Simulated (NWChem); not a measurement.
**B2N2H6: energy and gradient calculation**

System: B2N2H6.
Method: r2SCAN/6-31G*, RKS (NWChem 7.3.0).

The geometry comes from this level: GFN2-xTB.

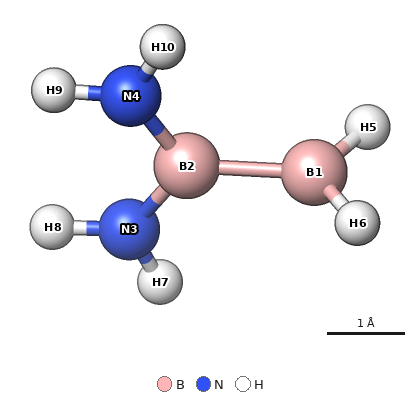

*The structure as given in the input (ball-and-stick view, seen at a tilt; atoms are numbered from 1 in the order of the input).*

Bond lengths as drawn: B–B 1.67 Å, B–H 1.17 Å, B–N 1.41 Å and H–N 1.00 to 1.01 Å.

## The input
```python
from ase import Atoms
from ase.calculators.nwchem import NWChem

mol = Atoms(['B', 'B', 'N', 'N', 'H', 'H', 'H', 'H', 'H', 'H'], positions=[
    [-1.329670, 0.502740, -0.752740],
    [0.049890, -0.019130, 0.028540],
    [0.761820, -1.162530, -0.397380],
    [0.572370, 0.658180, 1.152740],
    [-2.397390, 0.086250, -0.496430],
    [-1.307810, 1.314030, -1.601580],
    [0.493010, -1.729340, -1.180110],
    [1.598580, -1.491050, 0.054320],
    [1.398560, 0.358740, 1.642650],
    [0.160630, 1.482110, 1.549980],
])

calc = NWChem(
    label='mymol',
    theory='dft',
    memory='2200 mb',
    basis='6-31G*',
    basispar='spherical bse',
    dft={'xc': 'r2scan', 'mult': '1', 'grid': 'xfine', 'convergence': 'energy 1e-08', 'iterations': '100', 'mulliken': None},
)
mol.calc = calc

forces = mol.get_forces()
e = mol.get_potential_energy()
print(f"E = {e:.6f} eV")
print("forces (eV/A):")
for s, f in zip(mol.symbols, forces):
    print(f"{s:2s} {f[0]:10.5f} {f[1]:10.5f} {f[2]:10.5f}")
print("dipole (e A):", mol.get_dipole_moment().round(4))
```

## File mymol.nwi
```
title "mymol"

permanent_dir mymol

scratch_dir mymol

start mymol

geometry units angstrom nocenter noautosym noautoz
  B  -1.3296699999999999e+00 5.0273999999999996e-01 -7.5273999999999996e-01
  B  4.9889999999999997e-02 -1.9130000000000001e-02 2.8539999999999999e-02
  N  7.6182000000000005e-01 -1.1625300000000001e+00 -3.9738000000000001e-01
  N  5.7237000000000005e-01 6.5817999999999999e-01 1.1527400000000001e+00
  H  -2.3973900000000001e+00 8.6249999999999993e-02 -4.9642999999999998e-01
  H  -1.3078099999999999e+00 1.3140300000000000e+00 -1.6015800000000000e+00
  H  4.9301000000000000e-01 -1.7293400000000001e+00 -1.1801100000000000e+00
  H  1.5985799999999999e+00 -1.4910500000000000e+00 5.4320000000000000e-02
  H  1.3985600000000000e+00 3.5874000000000000e-01 1.6426499999999999e+00
  H  1.6063000000000000e-01 1.4821100000000000e+00 1.5499799999999999e+00
end

memory 2200 mb

basis spherical bse noprint
   * library 6-31G*
end

dft
  xc r2scan
  mult 1
  grid xfine
  convergence energy 1e-08
  iterations 100
  mulliken
end

task dft gradient
```

Command:
```bash
export ASE_NWCHEM_COMMAND="nwchem PREFIX.nwi > PREFIX.nwo"
python run.py
```

## Log
```
E = -4428.087414 eV
forces (eV/A):
B     0.22410   -0.08819    0.12650
B     0.35749   -0.13205    0.19880
N    -0.06212   -0.35214   -0.38176
N    -0.13529    0.42634    0.27264
H    -0.70870   -0.26930    0.15565
H     0.00077    0.53793   -0.55536
H    -0.04052   -0.15941   -0.17669
H     0.22482   -0.07924    0.11323
H     0.20821   -0.08515    0.13133
H    -0.06875    0.20121    0.11565
dipole (e A): [ 0.2968 -0.1121  0.1681]
```

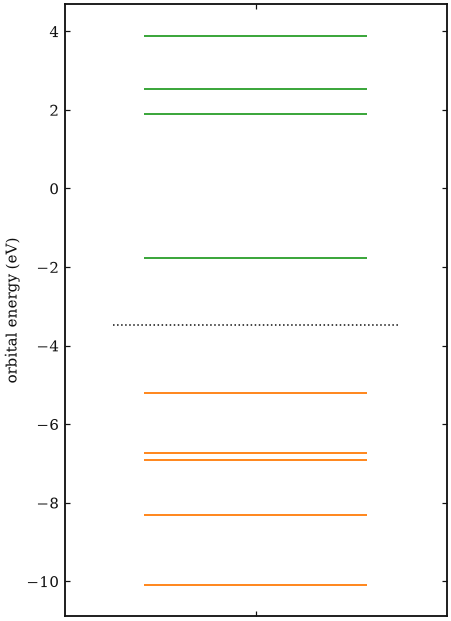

*Orbital energies near the frontier; the dotted line parts filled from empty levels, and levels within 0.02 eV of each other stand side by side.*

Highest filled −5.21 eV, lowest empty −1.77 eV, 3.44 eV apart.

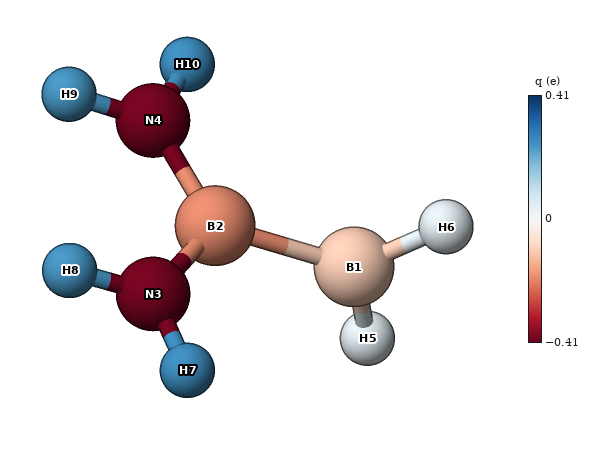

*Löwdin charges, as the colour of each atom (ball-and-stick view, seen at a tilt; atoms are numbered from 1 in the order of the input).*

By element: B −0.19 to −0.10, N −0.39 and H +0.04 to +0.25 e.

## Key numbers

| quantity | value |
| --- | --- |
| outcome | converged |
| total energy | −162.729212 hartree |
| basis functions | 68 |
| largest force | 0.774 eV/Å |
| HOMO | −5.21 eV |
| LUMO | −1.77 eV |
| dipole moment | 1.72 D |
| hardware | 1 thread of AMD EPYC (Zen 5), 16 GiB of memory available, shared host |
| wall time | 21 s |
| peak memory | 0.14 GiB |
